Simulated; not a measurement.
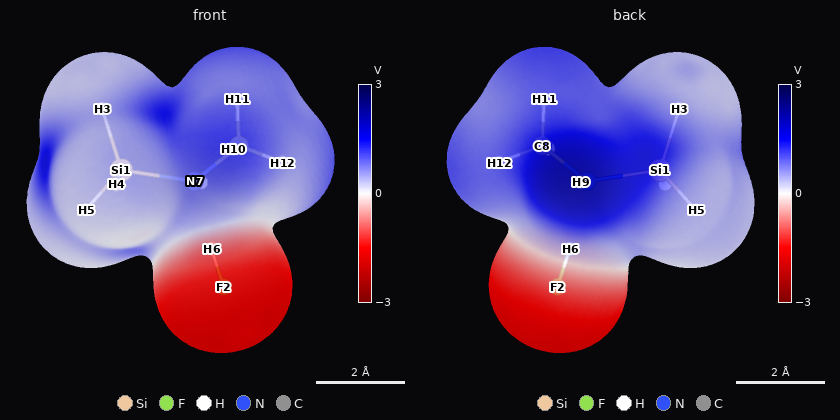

Figure. CH7NSi···HF. The molecular electrostatic potential painted on the density surface at 0.002 e/bohr³, seen from the front and from behind; the colour scale runs from red (negative) to blue (positive).

The product side of a reaction path; geometry: PBE0-D4/def2-TZVP.

These are results of RKS PBE0-D4/def2-TZVPP, not measurements.

```yaml
atoms:
  - { symbol: Si, position_ang: [-1.2864, 0.6847, -0.4281] }
  - { symbol: F, position_ang: [-0.2299, -1.5325, 2.1582] }
  - { symbol: H, position_ang: [-1.1444, 1.4895, -1.6745] }
  - { symbol: H, position_ang: [-1.2644, 1.6024, 0.7353] }
  - { symbol: H, position_ang: [-2.5417, -0.1008, -0.4847] }
  - { symbol: H, position_ang: [-0.1751, -1.1453, 1.2809] }
  - { symbol: N, position_ang: [0.0266, -0.4537, -0.2145] }
  - { symbol: C, position_ang: [1.3914, 0.0723, -0.1613] }
  - { symbol: H, position_ang: [-0.0310, -1.2554, -0.8311] }
  - { symbol: H, position_ang: [1.4366, 0.8739, 0.5788] }
  - { symbol: H, position_ang: [1.7359, 0.4731, -1.1207] }
  - { symbol: H, position_ang: [2.0825, -0.7082, 0.1618] }
```

> Where is the surface potential most negative and most positive?

The most negative region (about −1.9 V, or −44 kcal/mol for a unit charge) lies over F2, the most positive (about +2.2 V, or +51 kcal/mol for a unit charge) over H9.

Cost: the PBE0-D4/def2-TZVPP run behind this (12 atoms in its input) took 2.1 s of wall time on 4 threads of Arm Neoverse V2. Command: `dft run in.yaml --threads 4 --pin off --events-out ev --progress --plain --max-ram 9574MiB`. The host was shared, so the time is rough. The program was a development build.
